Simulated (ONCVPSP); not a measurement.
# Nickel: generating and testing an ONCV potential

Do these settings give a usable potential? It is generated, then checked for transferability, scattering, ghosts and hardness.

Program: ONCVPSP 4.0.1.1 (patched build). Reference atom: PBE, scalar-relativistic, spherical and spin-unpolarised. All values are calculated.

## Step 1: The design

Typed settings, in words:

- element: nickel (Ni, Z = 28)
- type: optimised norm-conserving Vanderbilt (ONCV)
- frozen core: [Ne]
- valence charge: 18
- reference configuration: 3s2 3p6 3d8 4s2
- partial waves: 3s+4s: rc 1.25 bohr, ncon 3, nbas 6, qcut 12.2 1/bohr, 2 projectors; 3p: rc 1.00 bohr, ncon 4, nbas 8, qcut 16.2 1/bohr, 1 projector; 3d: rc 1.35 bohr, ncon 4, nbas 8, qcut 11 1/bohr, 2 projectors, debl 1.3 Ha
- local potential: polynomial inside 0.70 bohr (lpopt 5, dvloc0 6 Ha)
- core correction: Teter function, fcfact 3.5, rcfact 1.05

An earlier all-electron run gives the scale for the radii.

All-electron outer shells of the reference configuration (PBE, scalar-relativistic, ld1.x):

| shell | level (eV) | outermost node (bohr) | outermost maximum (bohr) |
| --- | --- | --- | --- |
| 2p | -844.68 | – | 0.16 |
| 3s | -111.06 | 0.30 | 0.64 |
| 3p | -71.39 | 0.27 | 0.65 |
| 3d | -8.87 | – | 0.63 |
| 4s | -5.64 | 0.92 | 2.24 |
| 4p | -1.22 | 1.00 | 3.17 |

## Step 2: Generation

The input, Ni.dat:

```
# ATOM AND REFERENCE CONFIGURATION
# atsym  z   nc   nv     iexc    psfile
  Ni 28.00    3    4        4      upf
#
#   n    l    f
    1    0    2.00
    2    0    2.00
    2    1    6.00
    3    0    2.00
    3    1    6.00
    3    2    8.00
    4    0    2.00
#
# PSEUDOPOTENTIAL AND OPTIMIZATION
# lmax
    2
#
#   l,   rc,      ep,       ncon, nbas, qcut
    0    1.25    0.00    3    6   12.20
    1    1.00    0.00    4    8   16.20
    2    1.35    0.00    4    8   11.00
#
# LOCAL POTENTIAL
# lloc, lpopt,  rc(5),   dvloc0
    4    5    0.70    6.00
#
# VANDERBILT-KLEINMAN-BYLANDER PROJECTORs
# l, nproj, debl
    0    2    2.30
    1    1    1.10
    2    2    1.30
#
# MODEL CORE CHARGE
# icmod, fcfact, rcfact
    3    3.50    1.05
#
# LOG DERIVATIVE ANALYSIS
# epsh1, epsh2, depsh
   -6.00    5.00    0.04
#
# OUTPUT GRID
# rlmax, drl
    6.00    0.01
#
# TEST CONFIGURATIONS
# ncnf
    4
# nvcnf
#   n    l    f
    4
    3    0    2.00
    3    1    6.00
    3    2    8.00
    4    0    1.00
#
    4
    3    0    2.00
    3    1    6.00
    3    2    8.00
    4    0    0.00
#
    4
    3    0    2.00
    3    1    6.00
    3    2    7.00
    4    0    0.00
#
    4
    3    0    2.00
    3    1    6.00
    3    2    9.00
    4    0    1.00
#
```

Run with:

```sh
$ oncvpsp.x < Ni.dat > Ni.out
```

Output in Ni.out (without the consistency checks and plot data):

```text
ONCVPSP  (Optimized Norm-Conservinng Vanderbilt PSeudopotential)
scalar-relativistic version 4.0.1.1, modified

#   n    l    f        energy (Ha)
    1    0    2.00    -3.0179302E+02
    2    0    2.00    -3.6081658E+01
    2    1    6.00    -3.1041524E+01
    3    0    2.00    -4.0813551E+00
    3    1    6.00    -2.6234603E+00
    3    2    8.00    -3.2611809E-01
    4    0    2.00    -2.0737762E-01

Reference configufation results
  iterations    31
  all-electron total energy (Ha)   -1.52053716D+03

Begin loop to  construct optimized pseudo wave functions
and semi-local pseudopoentials for all angular momenta

Calculating optimized projector #   1

 for l=   0

    Fraction of norm inside rc  0.948828
    Optimizing pswf for qcut=  12.19 a_B^-1,  ecut=  74.35 Ha
    Residual kinetic energy error=  1.24D-07 Ha

    Energy error per electron        Cutoff
         Ha          eV             Ha
         0.01000     0.27211       29.27
         0.00100     0.02721       40.02
         0.00010     0.00272       48.09
         0.00001     0.00027       54.50

Calculating optimized projector #   2

 for l=   0

    Fraction of norm inside rc  0.039054
    Optimizing pswf for qcut=  12.19 a_B^-1,  ecut=  74.35 Ha
    Residual kinetic energy error=  3.73D-09 Ha

    Energy error per electron        Cutoff
         Ha          eV             Ha
         0.01000     0.27211        9.93
         0.00100     0.02721       33.85
         0.00010     0.00272       45.33
         0.00001     0.00027       54.17

Calculating optimized projector #   1

 for l=   1

    Fraction of norm inside rc  0.788064
    Optimizing pswf for qcut=  16.22 a_B^-1,  ecut= 131.51 Ha
    Residual kinetic energy error=  1.88D-08 Ha

    Energy error per electron        Cutoff
         Ha          eV             Ha
         0.01000     0.27211       30.93
         0.00100     0.02721       42.97
         0.00010     0.00272       79.07
         0.00001     0.00027       95.13

   Wellstate for l =  2  n =  4
     eigenvalue =   0.9739
     asymptotic potential =   1.4739
     half-point radius =  2.9657

Calculating optimized projector #   1

 for l=   2

    Fraction of norm inside rc  0.784696
    Optimizing pswf for qcut=  11.00 a_B^-1,  ecut=  60.53 Ha
    Residual kinetic energy error=  2.56D-05 Ha

    Energy error per electron        Cutoff
         Ha          eV             Ha
         0.01000     0.27211       43.88
         0.00100     0.02721       51.10
         0.00010     0.00272       57.00
         0.00001     0.00027       94.21

Calculating optimized projector #   2

 for l=   2

    Fraction of norm inside rc  0.110965
    Optimizing pswf for qcut=  11.00 a_B^-1,  ecut=  60.53 Ha
    Residual kinetic energy error=  3.23D-05 Ha

    Energy error per electron        Cutoff
         Ha          eV             Ha
         0.01000     0.27211       41.90
         0.00100     0.02721       50.63
         0.00010     0.00272       57.39
         0.00001     0.00027       76.97

Construct Vanderbilt / Kleinmman-Bylander projectors

B matrix Hermiticity error, ll=   0
   1   2    4.1410E-04

  Orthonormal projector coefficients  1.7778E+01  2.8739E+00

B matrix Hermiticity error, ll=   2
   1   2    1.6268E-04

  Orthonormal projector coefficients -6.4931E+00 -2.9161E+00

Model core correction analysis
  based on d2Exc/dn_idn_j

d2excae - all-electron derivatives

   -4.366262D-02   -4.047965D-02   -2.932659D-02   -1.880464D-03
   -4.047985D-02   -3.883720D-02   -2.894607D-02   -2.235711D-03
   -2.932700D-02   -2.894630D-02   -2.657990D-02   -6.554948D-03
   -1.880311D-03   -2.235406D-03   -6.553522D-03   -3.205955D-02

d2excps - pseudofunction derivatives with no core correction

   -5.044747D-02   -4.212203D-02   -3.008271D-02   -2.480915D-03
   -4.212350D-02   -4.017560D-02   -3.088493D-02   -2.416910D-03
   -3.008311D-02   -3.088509D-02   -2.793739D-02   -6.441060D-03
   -2.480892D-03   -2.416617D-03   -6.439632D-03   -3.209245D-02

rms 2nd derivative error    2.008463E-03

rmatch, rhocmatch    0.3802   54.1804

Teter function model core charge with specified parameters

d2excps - pseudofunction derivatives with core correction

   -4.364065D-02   -4.087388D-02   -3.021911D-02   -2.052710D-03
   -4.087398D-02   -3.973088D-02   -3.087935D-02   -2.337765D-03
   -3.021935D-02   -3.087954D-02   -2.788801D-02   -6.450922D-03
   -2.052568D-03   -2.337470D-03   -6.449493D-03   -3.206546D-02

rms 2nd derivative error    8.656946E-04

Pseudoatom total energy -166.843924

Diagnostic tests using Vanderbilt-Kleinman-Bylander pseudopotentials
  1 or more projectors used as specified by nproj input data

   l    rcore       rmatch      e in        delta e   norm test  slope test

   0   1.2503915   1.2883561  -4.0813551   0.0000058   1.0002179   1.0002018
   0   1.2503915   1.2883561  -0.2073776   0.0000063   1.0000503   1.0000380

   1   1.0021223   1.0325489  -2.6234603  -0.0000350   0.9999896   1.0000213

   2   1.3515116   1.3925464  -0.3261181  -0.0000045   1.0001248   1.0001349
   2   1.3515116   1.3925464   0.9738819   0.0000052   1.0002651   1.0002651

 Testing for bound ghosts
   n   l    E NL Schr. Eq   E Basis Diag.   E Cutoff

   1   0       -4.081349       -4.081266     82.13
   2   0       -0.207371       -0.047099     82.13

   2   1       -2.623495       -2.623051    221.78

   3   2       -0.326123       -0.322987    188.72

 Testing for highly-localized positive-energy ghosts
       l    <radius>/rc     E Basis Diag.   E Cutoff

Test configuration 0

   n   l     f        eae           eps        diff
   1   0  2.0000 -301.79302479
   2   0  2.0000  -36.08165790
   2   1  6.0000  -31.04152425
   3   0  2.0000   -4.08135507   -4.08134925    5.82D-06
   3   1  6.0000   -2.62346029   -2.62349530   -3.50D-05
   3   2  8.0000   -0.32611809   -0.32612257   -4.48D-06
   4   0  2.0000   -0.20737762   -0.20737129    6.33D-06

    Total energies and differences
      AE_ref= -1.52053716D+03  AE_tst= -1.52053716D+03  dif=  0.00D+00
      PS_ref= -1.66843924D+02  PS_tst= -1.66843924D+02  dif= -2.84D-14
      PSP excitation error=  2.84D-14

Test configuration 1

   n   l     f        eae           eps        diff
   1   0  2.0000 -302.12970706
   2   0  2.0000  -36.41105929
   2   1  6.0000  -31.37153017
   3   0  2.0000   -4.41610021   -4.41631548   -2.15D-04
   3   1  6.0000   -2.95872329   -2.95876039   -3.71D-05
   3   2  8.0000   -0.65871516   -0.65909028   -3.75D-04
   4   0  1.0000   -0.48450941   -0.48439842    1.11D-04

    Total energies and differences
      AE_ref= -1.52053716D+03  AE_tst= -1.52019455D+03  dif=  3.43D-01
      PS_ref= -1.66843924D+02  PS_tst= -1.66501329D+02  dif=  3.43D-01
      PSP excitation error=  1.60D-05

Test configuration 2

   n   l     f        eae           eps        diff
   1   0  2.0000 -302.52322818
   2   0  2.0000  -36.79354193
   2   1  6.0000  -31.75492161
   3   0  2.0000   -4.80484065   -4.80560976   -7.69D-04
   3   1  6.0000   -3.34774717   -3.34795487   -2.08D-04
   3   2  8.0000   -1.04241554   -1.04340065   -9.85D-04

    Total energies and differences
      AE_ref= -1.52053716D+03  AE_tst= -1.51955692D+03  dif=  9.80D-01
      PS_ref= -1.66843924D+02  PS_tst= -1.65863828D+02  dif=  9.80D-01
      PSP excitation error=  1.47D-04

Test configuration 3

   n   l     f        eae           eps        diff
   1   0  2.0000 -303.27509033
   2   0  2.0000  -37.56643301
   2   1  6.0000  -32.52586860
   3   0  2.0000   -5.53382286   -5.53477257   -9.50D-04
   3   1  6.0000   -4.06840434   -4.06866645   -2.62D-04
   3   2  7.0000   -1.72953876   -1.72708460    2.45D-03

    Total energies and differences
      AE_ref= -1.52053716D+03  AE_tst= -1.51818005D+03  dif=  2.36D+00
      PS_ref= -1.66843924D+02  PS_tst= -1.64487119D+02  dif=  2.36D+00
      PSP excitation error=  3.10D-04

Test configuration 4

   n   l     f        eae           eps        diff
   1   0  2.0000 -301.61056432
   2   0  2.0000  -35.87778085
   2   1  6.0000  -30.83974589
   3   0  2.0000   -3.89575397   -3.89558451    1.69D-04
   3   1  6.0000   -2.44273859   -2.44197284    7.66D-04
   3   2  9.0000   -0.17070397   -0.17106028   -3.56D-04
   4   0  1.0000   -0.16510629   -0.16471240    3.94D-04

    Total energies and differences
      AE_ref= -1.52053716D+03  AE_tst= -1.52059584D+03  dif= -5.87D-02
      PS_ref= -1.66843924D+02  PS_tst= -1.66903071D+02  dif= -5.91D-02
      PSP excitation error=  4.74D-04
```

Run time: 4.7 s. Hardware: 1 thread of Neoverse-N1, shared host.

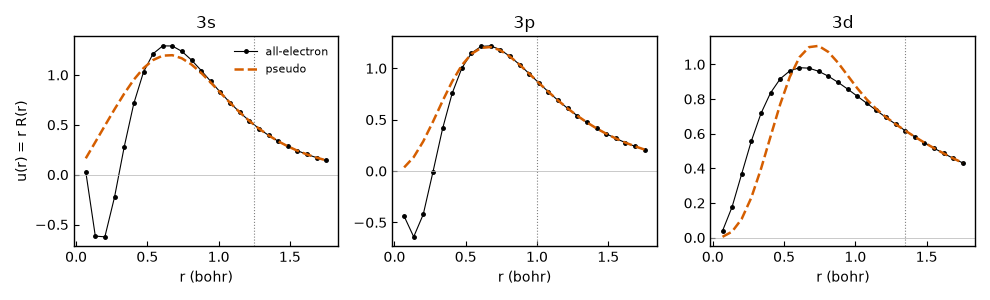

Bound waves of the atom and their pseudo partners (3s, 3p, 3d), with the matching radii dotted. The curves join 26 sampled radii, too few to resolve the innermost nodes.

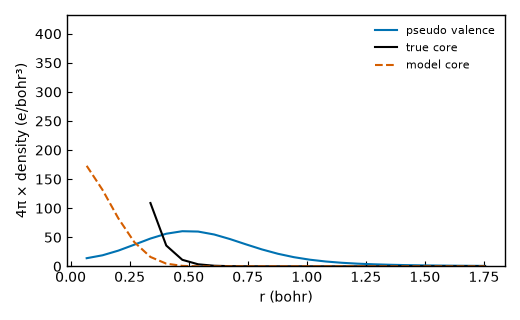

Valence density, true core and model core. The true core is left out near the nucleus, where the program caps it.

## Step 3: The configuration tests of the same run

The tests as a table, with energies relative to 3s2 3p6 3d8 4s2.

```csv
valence configuration,charge,ΔE all-electron (eV),error AE − PS (meV)
3s2 3p6 3d8 4s1,+1,9.323,+0.4
3s2 3p6 3d8 4s0,+2,26.674,+4.0
3s2 3p6 3d7 4s0,+3,64.140,+8.4
3s2 3p6 3d9 4s1,0,-1.597,+13
```

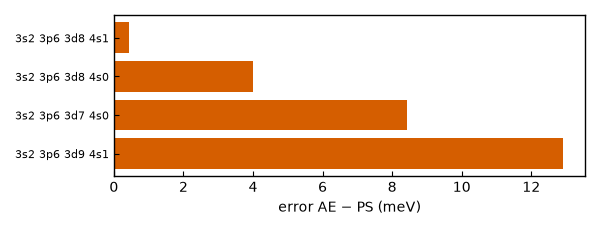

Error of the potential in each test configuration.

## Step 4: Does it scatter like the atom?

Taken from the files of the generation run. The phase is arctan(r·R′/R) of the radial function R, unwrapped, with energies in Ha. A pole is an energy at which the radial function vanishes at the test radius. The pseudo phase is shifted by a multiple of π to meet the all-electron one at the reference energy. Levels narrower than the energy grid can be missing from the poles. The last column is the largest difference on the grid between −0.5 and +0.5 Ha.

| channel | radius (bohr) | reference (Ha) | poles AE | poles PS | window around the reference with phases within 0.05 rad (Ha) | largest difference near zero (rad) |
| --- | --- | --- | --- | --- | --- | --- |
| s | 1.27 | -0.21 | -3.44 | -3.44 | the whole range | 0.000 |
| p | 1.01 | -2.62 | -0.18 | -0.20 | below 4.8 | 0.003 |
| d | 1.37 | -0.33 | 0.41 | 0.41 | the whole range | 0.000 |

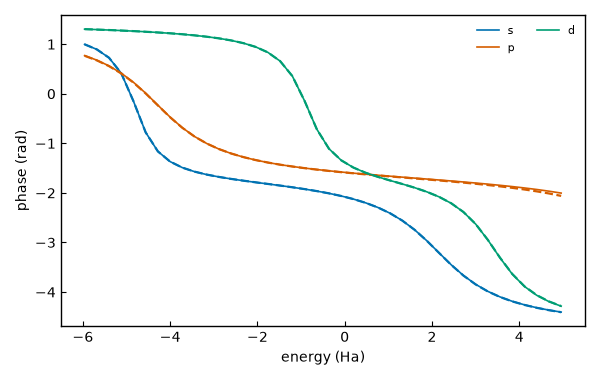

All-electron (solid) and pseudo (dashed) phases against energy.

## Step 5: Convergence and ghost test

Read off the output, the cutoffs (Ha) at which the residual kinetic energy of the hardest occupied pseudo-wave falls to 1 and 0.1 mHa per electron: 51 Ha and 79 Ha.

The program's own ghost test: no bound ghost flagged; no localised positive-energy state flagged.

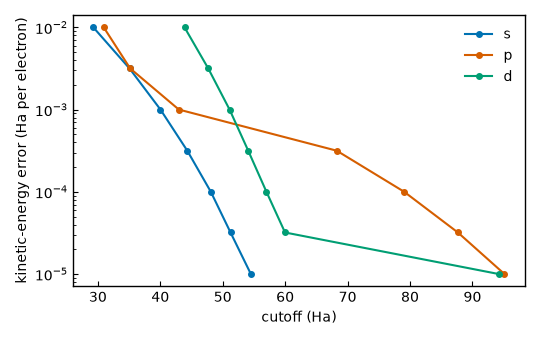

Convergence profile of the first projector's wave in each channel.

## Step 6: Outcome

| quantity | value |
| --- | --- |
| cutoffs for 1 and 0.1 mHa per electron, occupied waves | 51 Ha and 79 Ha |
| bound ghosts | none found |
| GHOST(+) flags | none at low energy |
| largest test error (AE − PS) | +13 meV, for 3s2 3p6 3d9 4s1 |
| largest phase difference near zero energy, channels read | 0.003 rad |
| rms error of d²Exc/dn², without and with the model core | 2.01 and 0.87 mHa |

In words: The worst unpolarised test, 3s2 3p6 3d9 4s1, is off by 13 meV on 1.6 eV; by total energies transferability rates as good. By its cutoff, 51 Ha for the looser tolerance, it is hard. At the looser tolerance the 3d wave is the slowest; 3p needs 43 Ha. The program's ghost test flags no bound state. Near zero energy the phases of the channels with partial waves agree within 0.003 rad. These are tests on the free atom; a crystal test is still owed.
